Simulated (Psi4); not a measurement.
**H2SO4 (sulfuric acid), step by step**

Aim: a geometry optimisation (singlet H2SO4, PBE-D4/6-31G*), then the energy (doublet [H2SO4]+, UPBE-D4/6-31G*), then a geometry optimisation (doublet [H2SO4]+, UPBE-D4/6-31G*), then a single-point energy (singlet H2SO4, PBE-D4/6-31G*) of H2O4S. 

The results are computed with Psi4 1.11.

### 1 The system as given

The species is H2SO4 (7 atoms), meant as a singlet with charge 0. SMILES: `O=S(=O)(O)O`. The coordinates come from a PBE0-D4/def2-TZVP relaxation. This is one conformer, not always the lowest. The run starts from this shape.

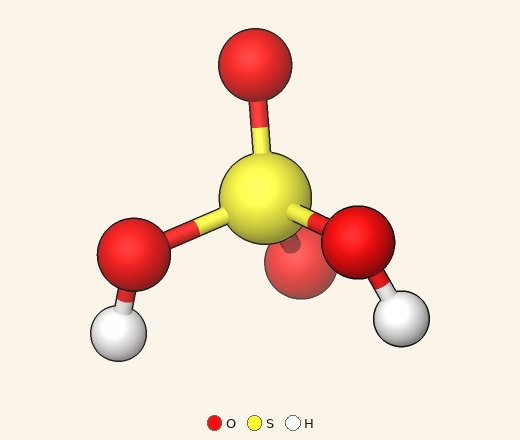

Viewed from a chosen angle; oxygen red, sulfur yellow, hydrogen white.

### 2 A geometry optimisation at PBE-D4/6-31G(d) (density fitting, Cartesian functions) (run 1)

Contents of input.inp:

```
memory 1.6 GB

molecule geom {
  O      0.378560    -1.582120     0.852810
  S     -0.025180    -0.469810     0.088090
  O     -0.941220    -0.546190    -1.001730
  O     -0.574200     0.600630     1.111480
  O      1.296500     0.218440    -0.436390
  H     -1.246070     1.137720     0.671090
  H      1.111610     0.641340    -1.285360
  units angstrom
}

set {
  basis     6-31G*
  reference rks
}

energy_value, wavefunction = opt("pbe-d4", return_wfn=True)
```

The run is started by

```bash
$ psi4 input.inp input.out -n 1
```

input.out:

```text
[...]
  Running in c1 symmetry.
[...]
  Nuclear repulsion =  290.883803720811159
[...]
  Multiplicity = 1
[...]
  Nalpha       = 25
  Nbeta        = 25
[...]
    Number of basis functions: 83
[...]
   @DF-RKS iter   1:  -699.27771218999953    8.72721e-01   1.36090e-02 DIIS/ADIIS
[...]
   @DF-RKS iter   8:  -699.73960971922497   -9.54969e-12   5.53607e-09 DIIS
[...]
    Orbital Energies [Eh]
    ---------------------
    Doubly Occupied:
       1A    -88.348743     2A    -18.854453     3A    -18.849527
       4A    -18.806906     5A    -18.804258     6A     -7.918472
       7A     -5.941872     8A     -5.941392     9A     -5.939482
      10A     -1.090861    11A     -0.980954    12A     -0.965607
      13A     -0.948298    14A     -0.637003    15A     -0.547637
      16A     -0.490567    17A     -0.450426    18A     -0.424893
      19A     -0.394230    20A     -0.347254    21A     -0.335517
      22A     -0.327077    23A     -0.301040    24A     -0.288909
      25A     -0.270630
[...]
  @DF-RKS Final Energy:  -699.73960971922497
   => Energetics <=
    Nuclear Repulsion Energy =            280.9101293454136226
    One-Electron Energy =               -1521.9891250381899681
    Two-Electron Energy =                 601.6689099657776296
    DFT Exchange-Correlation Energy =     -60.3241891075028747
    Empirical Dispersion Energy =          -0.0053348847234415
    VV10 Nonlocal Energy =                  0.0000000000000000
    Total Energy =                       -699.7396097192249727
[...]
 Multipole Moments:
 ------------------------------------------------------------------------------------
     Multipole            Electronic (a.u.)      Nuclear  (a.u.)        Total (a.u.)
 ------------------------------------------------------------------------------------
 L = 1.  Multiply by 2.5417464519 to convert [e a0] to [Debye]
 Dipole X            :         -0.1927560            0.1969632            0.0042072
 Dipole Y            :         -1.0020991            2.1269575            1.1248584
 Dipole Z            :          0.1220491           -0.7708796           -0.6488305
 Magnitude           :                                                    1.2985781
[...]
  -Total Gradient:
     Atom            X                  Y                   Z
    ------   -----------------  -----------------  -----------------
       1        0.000022783229     0.000002182459    -0.000052968564
       2       -0.000033065147     0.000003739936     0.000021534591
       3        0.000003328665     0.000023934015    -0.000007007199
       4        0.000023313156     0.000001467475    -0.000055050356
       5        0.000022057360     0.000032435273    -0.000057435887
       6        0.000012941856     0.000008160237    -0.000008027172
       7       -0.000013500458     0.000008965622    -0.000044470343
[...]
    Final optimized geometry and variables:
    Molecular point group: c1
    Full point group: C1
    Geometry (in Angstrom), charge = 0, multiplicity = 1:
    O            0.484123355707    -1.292211100566     0.689334910430
    S           -0.038550974238    -0.141443704664    -0.033352012487
    O           -0.953109295614    -0.262204948575    -1.177368996320
    O           -0.669697473680     0.840106740308     1.112728482666
    O            1.202456510947     0.853877059309    -0.506236029172
    H           -1.108705798390     1.589723923494     0.647505202023
    H            1.319565062755     0.682370802239    -1.469471845316
    Psi4 run time: 0:01:30.21
[...]
```

On the terminal:

```text
Optimizer: Optimization complete!
```

Run time: 91 s. Hardware: 1 thread of Intel Xeon 6975P-C (Granite Rapids), shared host; peak memory 0.62 GiB.

Steps, from the record of the run:

```csv
step,energy from the first frame kept (eV),largest force (eV/Å)
0,0.0000,3.2491
1,-0.2398,1.0497
2,-0.2818,0.2315
3,-0.2847,0.1280
4,-0.2850,0.0632
5,-0.2852,0.0111
6,-0.2853,0.0263
7,-0.2854,0.0167
8,-0.2855,0.0090
9,-0.2855,0.0145
10,-0.2855,0.1269
11,-0.2860,0.0930
12,-0.2827,0.3370
13,-0.2887,0.1694
14,-0.2935,0.1819
15,-0.2955,0.2388
16,-0.2869,0.1923
17,-0.2958,0.0392
18,-0.2972,0.1131
19,-0.2985,0.0266
20,-0.2983,0.0262
21,-0.2987,0.0112
22,-0.2984,0.0066
23,-0.2985,0.0036
```

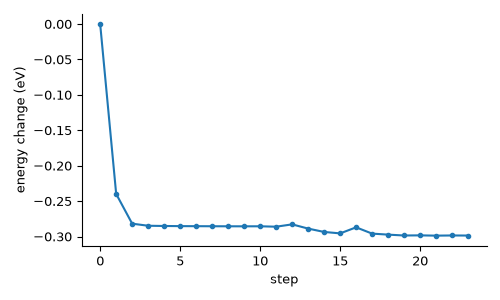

Energy along the run.

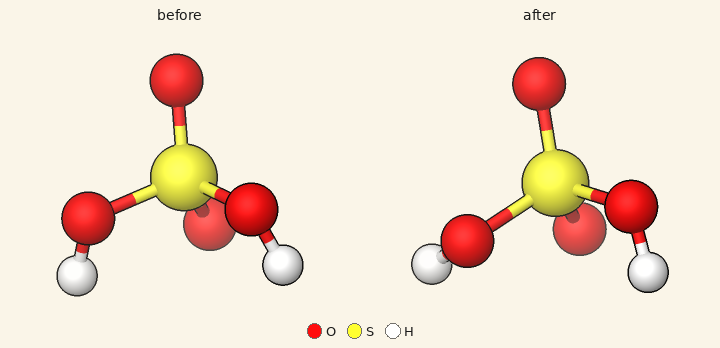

Before and after, at one scale.

After the run. Bond lengths: O1–S2 1.456 Å, S2–O3 1.470 Å, S2–O4 1.636 Å, S2–O5 1.660 Å, O4–H6 0.985 Å, O5–H7 0.985 Å. Angles: O1–S2–O3 123.0°, O1–S2–O4 105.4°, O1–S2–O5 110.3°, O3–S2–O4 110.8°, O3–S2–O5 107.0°, O4–S2–O5 97.4°, S2–O4–H6 107.3°, S2–O5–H7 105.2°.

### 3 The doublet cation: the energy at UPBE-D4/6-31G(d) (density fitting, Cartesian functions) (run 2)

Contents of h2o4s.xyz:

```xyz
7
H2O4S
O      0.500587    -1.640990     0.797671
S     -0.022088    -0.490223     0.074984
O     -0.936646    -0.610984    -1.069033
O     -0.653234     0.491327     1.221064
O      1.218920     0.505098    -0.397900
H     -1.092243     1.240945     0.755841
H      1.336028     0.333591    -1.361136
```

Contents of job.py:

```python
import psi4

psi4.set_memory('1600 MB')
psi4.set_num_threads(1)
psi4.core.set_output_file('run.log', False)

with open('h2o4s.xyz') as f:
    atoms = ''.join(f.readlines()[2:])
m = psi4.geometry('1 2\n' + atoms + '')

psi4.set_options({
    'reference': 'uks',
})

result, w = psi4.energy("pbe-d4/6-31G*", return_wfn=True)
print(f'pbe-d4/6-31G* energy: {result:.10f} Eh')
```

The run is started by

```bash
$ python job.py
```

run.log:

```text
[...]
  Running in c1 symmetry.
[...]
  Nuclear repulsion =  280.910148518229619
[...]
  Multiplicity = 2
[...]
  Nalpha       = 25
  Nbeta        = 24
[...]
    Number of basis functions: 83
[...]
   @DF-UKS iter   1:  -699.01598539052941    7.96227e-01   1.09628e-02 DIIS/ADIIS
[...]
   @DF-UKS iter  13:  -699.33117172695017   -9.65599e-09   1.56614e-07 DIIS
[...]
   @S^2 Observed:                7.536997211E-01
[...]
    Orbital Energies [Eh]
    ---------------------
    Alpha Occupied:
       1A    -88.628324     2A    -19.149578     3A    -19.127311
       4A    -19.126745     5A    -19.120078     6A     -8.199882
       7A     -6.222748     8A     -6.222268     9A     -6.221428
      10A     -1.380779    11A     -1.264134    12A     -1.252899
      13A     -1.247920    14A     -0.909236    15A     -0.815419
      16A     -0.772990    17A     -0.731832    18A     -0.701738
      19A     -0.668254    20A     -0.638832    21A     -0.620694
      22A     -0.612048    23A     -0.588046    24A     -0.578331
      25A     -0.572897
    Alpha Virtual:
[...]
  @DF-UKS Final Energy:  -699.33117172695017
   => Energetics <=
    Nuclear Repulsion Energy =            280.9101485182296187
    One-Electron Energy =               -1507.9006735198699971
    Two-Electron Energy =                 587.5593438761081870
    DFT Exchange-Correlation Energy =     -59.8953589743065677
    Empirical Dispersion Energy =          -0.0046316271113994
    VV10 Nonlocal Energy =                  0.0000000000000000
    Total Energy =                       -699.3311717269501742
  UHF NO Occupations:
  HONO-2 :   23  A 1.9995229
  HONO-1 :   24  A 1.9989446
[...]
 Multipole Moments:
 ------------------------------------------------------------------------------------
     Multipole            Electronic (a.u.)      Nuclear  (a.u.)        Total (a.u.)
 ------------------------------------------------------------------------------------
 L = 1.  Multiply by 2.5417464519 to convert [e a0] to [Debye]
 Dipole X            :         -0.0963453            0.1969624            0.1006171
 Dipole Y            :         -1.0561760            2.1269573            1.0707813
 Dipole Z            :         -0.0438078           -0.7708798           -0.8146876
 Magnitude           :                                                    1.3492266
[...]
```

On the terminal:

```text
pbe-d4/6-31G* energy: -699.3311717270 Eh
```

It took 8.1 s on 1 thread of Intel Xeon 6975P-C (Granite Rapids), shared host; peak memory 0.56 GiB.

### 4 The doublet cation: a structure relaxation at UPBE-D4/6-31G(d) (density fitting, Cartesian functions) (run 3)

Contents of calc.inp:

```
memory 1.6 GB

molecule molecule1 {
  1 2
  O      0.94597233    -3.10102167     1.50737973
  S     -0.04174027    -0.92638721     0.14169922
  O     -1.77000442    -1.15459243    -2.02017959
  O     -1.23443336     0.92847347     2.30747654
  O      2.30342497     0.95449689    -0.75192202
  H     -2.06404013     2.34504619     1.42833248
  H      2.52472701     0.63039563    -2.57217426
  units bohr
  symmetry c1
}

set globals {
  reference uks
}

e_tot, wfn = optimize("pbe-d4/6-31G*", return_wfn=True)
print_variables()
```

The run is started by

```bash
$ psi4 -n 1 calc.inp calc.out
```

calc.out, shortened:

```text
[...]
  Running in c1 symmetry.
[...]
  Nuclear repulsion =  280.910148462306722
[...]
  Multiplicity = 2
[...]
  Nalpha       = 25
  Nbeta        = 24
[...]
    Number of basis functions: 83
[...]
   @DF-UKS iter   1:  -699.01598538971859    7.96227e-01   1.09628e-02 ADIIS/DIIS
[...]
   @DF-UKS iter  10:  -699.34328935268627   -1.70530e-12   7.07926e-09 DIIS
[...]
   @S^2 Observed:                7.543436810E-01
[...]
  @DF-UKS Final Energy:  -699.34328935268627
   => Energetics <=
    Nuclear Repulsion Energy =            282.2466538763577546
    One-Electron Energy =               -1510.6755555108800309
    Two-Electron Energy =                 588.9973267760890394
    DFT Exchange-Correlation Energy =     -59.9070877220967191
    Empirical Dispersion Energy =          -0.0046267721561346
    VV10 Nonlocal Energy =                  0.0000000000000000
    Total Energy =                       -699.3432893526862699
  UHF NO Occupations:
  HONO-2 :   23  A 1.9997961
  HONO-1 :   24  A 1.9984135
[...]
 Multipole Moments:
[...]
  -Total Gradient:
     Atom            X                  Y                   Z
    ------   -----------------  -----------------  -----------------
       1       -0.000044531290    -0.000036504167    -0.000047677858
       2       -0.000005526239    -0.000081892781    -0.000008626727
       3       -0.000003089753    -0.000013570690    -0.000000486274
       4        0.000020579503    -0.000061142793     0.000009898247
       5        0.000005968485    -0.000065107361     0.000012442595
       6        0.000022652488    -0.000073002847     0.000034483261
       7       -0.000004289000    -0.000050385413     0.000005617414
[...]
    Final optimized geometry and variables:
    Molecular point group: c1
    Full point group: C1
    Geometry (in Bohr), charge = 1, multiplicity = 2:
[...]
```

Standard output:

```text
Optimizer: Optimization complete!
```

Run time: 90 s. Hardware: 1 thread of Intel Xeon 6975P-C (Granite Rapids), shared host; peak memory 0.6 GiB.

Steps, from the record of the run:

| step | energy from the first frame kept (eV) | largest force (eV/Å) |
| --- | --- | --- |
| 0 | 0.0000 | 2.6075 |
| 1 | -0.1409 | 2.1193 |
| 2 | -0.2507 | 0.8748 |
| 3 | -0.2920 | 0.5267 |
| 4 | -0.3068 | 0.3728 |
| 5 | -0.3138 | 0.2716 |
| 6 | -0.3223 | 0.2185 |
| 7 | -0.3264 | 0.1356 |
| 8 | -0.3283 | 0.1192 |
| 9 | -0.3291 | 0.0876 |
| 10 | -0.3295 | 0.0591 |
| 11 | -0.3297 | 0.0249 |
| 12 | -0.3297 | 0.0081 |
| 13 | -0.3297 | 0.0043 |

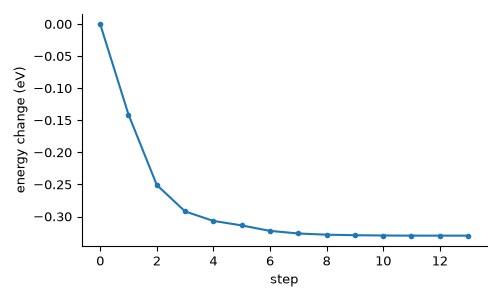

Energy along the run.

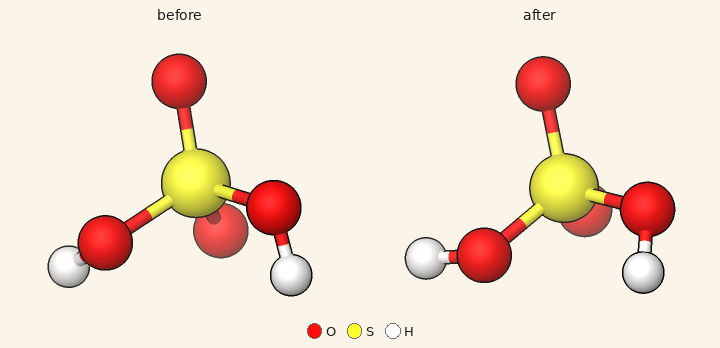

Before and after, at one scale.

After the run. Bond lengths: O1–S2 1.494 Å, S2–O3 1.495 Å, S2–O4 1.574 Å, S2–O5 1.594 Å, O4–H6 0.997 Å, O5–H7 0.998 Å. Angles: O1–S2–O3 105.2°, O1–S2–O4 108.4°, O1–S2–O5 115.6°, O3–S2–O4 115.5°, O3–S2–O5 112.9°, O4–S2–O5 99.5°, S2–O4–H6 114.5°, S2–O5–H7 112.6°.

### 5 A single-point energy at PBE-D4/6-31G(d) (density fitting, Cartesian functions) (run 4)

Contents of input.inp:

```
memory 1.6 GB

molecule m {
  0 1
  O      1.06374006    -3.06308353     1.42921121
  S      0.00433503    -0.77065677     0.16608803
  O     -1.60639193    -1.76123231    -1.93175930
  O     -1.41314853     0.85967799     2.20987408
  O      2.02988900     1.25552270    -0.76516901
  H     -1.31235432     2.71977699     1.93060846
  H      3.02322921     0.65536269    -2.25164080
  units bohr
}


e, wfn = energy('pbe-d4/6-31G*', return_wfn=True)
```

The run is started by

```bash
$ psi4 -i input.inp -o input.out -n 1
```

input.out:

```text
[...]
  Running in c1 symmetry.
[...]
  Nuclear repulsion =  282.246635044505638
[...]
  Multiplicity = 1
[...]
  Nalpha       = 25
  Nbeta        = 25
[...]
    Number of basis functions: 83
[...]
   @DF-RKS iter   1:  -699.23428512503460    6.14385e-01   1.37256e-02 ADIIS/DIIS
[...]
   @DF-RKS iter  11:  -699.71421308236847   -3.21029e-09   3.59214e-07 DIIS
[...]
    Orbital Energies [Eh]
    ---------------------
    Doubly Occupied:
       1A    -88.344665     2A    -18.874392     3A    -18.872720
       4A    -18.775060     5A    -18.771006     6A     -7.913750
       7A     -5.938045     8A     -5.936697     9A     -5.933705
      10A     -1.100608    11A     -1.007305    12A     -0.961243
      13A     -0.893748    14A     -0.663939    15A     -0.590493
      16A     -0.478486    17A     -0.446127    18A     -0.416652
      19A     -0.400492    20A     -0.357562    21A     -0.338593
      22A     -0.307083    23A     -0.300849    24A     -0.250490
      25A     -0.223925
[...]
  @DF-RKS Final Energy:  -699.71421308236847
   => Energetics <=
    Nuclear Repulsion Energy =            282.2466350445056378
    One-Electron Energy =               -1524.8266575779409777
    Two-Electron Energy =                 603.1990038149552902
    DFT Exchange-Correlation Energy =     -60.3278694646420277
    Empirical Dispersion Energy =          -0.0053248992463570
    VV10 Nonlocal Energy =                  0.0000000000000000
    Total Energy =                       -699.7142130823684738
[...]
 Multipole Moments:
 ------------------------------------------------------------------------------------
     Multipole            Electronic (a.u.)      Nuclear  (a.u.)        Total (a.u.)
 ------------------------------------------------------------------------------------
 L = 1.  Multiply by 2.5417464519 to convert [e a0] to [Debye]
 Dipole X            :         -0.2000705            0.8173737            0.6173032
 Dipole Y            :         -0.5087428            2.3265613            1.8178185
 Dipole Z            :          0.0502168           -0.3626091           -0.3123923
 Magnitude           :                                                    1.9450234
[...]
```

Wall time 5.7 s (1 thread of Intel Xeon 6975P-C (Granite Rapids), shared host); peak memory 0.55 GiB.

### 6 Outcome

| quantity | value |
| --- | --- |
| run 1, PBE-D4/6-31G*: total energy at the end | -699.73961 Eh |
| run 1, PBE-D4/6-31G*: dipole moment | 3.30 D |
| run 1, PBE-D4/6-31G*: HOMO energy | -7.36 eV |
| run 1, PBE-D4/6-31G*: LUMO energy | -0.99 eV |
| run 1, PBE-D4/6-31G*: HOMO–LUMO gap | 6.37 eV |
| run 1, PBE-D4/6-31G*: dispersion energy | -14.01 kJ/mol |
| doublet cation, run 2: total energy | -699.33117 Eh |
| doublet cation, run 2: HOMO energy (highest over α and β) | -15.34 eV |
| doublet cation, run 2: LUMO energy (lowest over α and β) | -14.79 eV |
| doublet cation, run 2: dispersion energy | -12.16 kJ/mol |
| doublet cation, run 2: ⟨S²⟩ | 0.754 |
| doublet cation, run 3: total energy at the end | -699.34329 Eh |
| doublet cation, run 3: HOMO energy (highest over α and β) | -14.79 eV |
| doublet cation, run 3: LUMO energy (lowest over α and β) | -14.01 eV |
| doublet cation, run 3: dispersion energy | -12.15 kJ/mol |
| doublet cation, run 3: ⟨S²⟩ | 0.754 |
| run 4, PBE-D4/6-31G*: total energy | -699.71421 Eh |
| run 4, PBE-D4/6-31G*: dipole moment | 4.94 D |
| run 4, PBE-D4/6-31G*: HOMO energy | -6.09 eV |
| run 4, PBE-D4/6-31G*: LUMO energy | -1.22 eV |
| run 4, PBE-D4/6-31G*: HOMO–LUMO gap | 4.87 eV |
| run 4, PBE-D4/6-31G*: dispersion energy | -13.98 kJ/mol |
| adiabatic ionisation energy (to the doublet cation, no zero-point term) | 10.784 eV |

In words: The adiabatic ionisation energy (to the doublet cation, no zero-point term) is 10.78 eV (1041 kJ/mol). The optimisation (run 1, PBE-D4/6-31G*) took 24 steps and changed the energy by -0.299 eV. The optimisation (doublet cation, run 3) took 14 steps and changed the energy by -0.330 eV.
